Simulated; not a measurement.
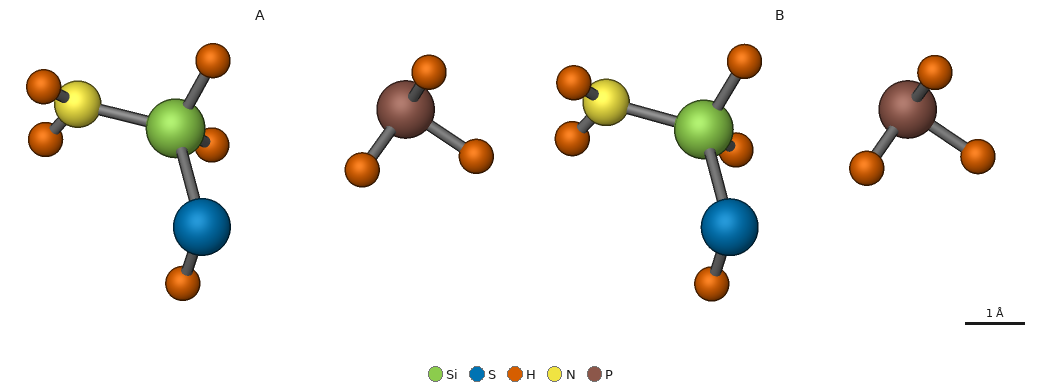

Two geometries of SiPNH$_{8}$S, drawn at one scale. One is the start of a relaxation, the other its converged end. Style: ball-and-stick. Shown face on.

All numbers below come from an electronic-structure code, RKS PBE-D4/def2-SVP. Set-up: no spin polarisation; force threshold 0.03 eV/Å; at most 50 steps.

Which geometry has the lower energy?

Answer. Structure A is the relaxed one. The run was meant to prepare an end point of a later path (reaction) calculation, from a guessed geometry; whether the relaxed structure still is that end point isn't judged here. An H atom moves most after the best rigid fit: 0.31 Å. Largest moves by element: H 0.31 Å, P 0.31 Å, N 0.15 Å, Si 0.14 Å, S 0.14 Å. Among the contacts that change: H–P 1.407 → 1.443 Å, S–Si 2.170 → 2.188 Å, H–S 1.367 → 1.363 Å. The energy falls by 0.073 eV in 5 accepted moves (6 points after the start). Largest force component: 0.89 eV/Å at the start, 0.023 eV/Å at the end. The line search rejected the trial step at point 2 of the run, counted from 0. Cost: 11 s on 2 threads of AMD EPYC 9B14 (Zen 4), with other jobs on the host, peak memory 0.17 GiB.

Limits of the set-up: the start holds two separate molecules, 2.7 Å apart at their closest, whose relative position is a soft coordinate.
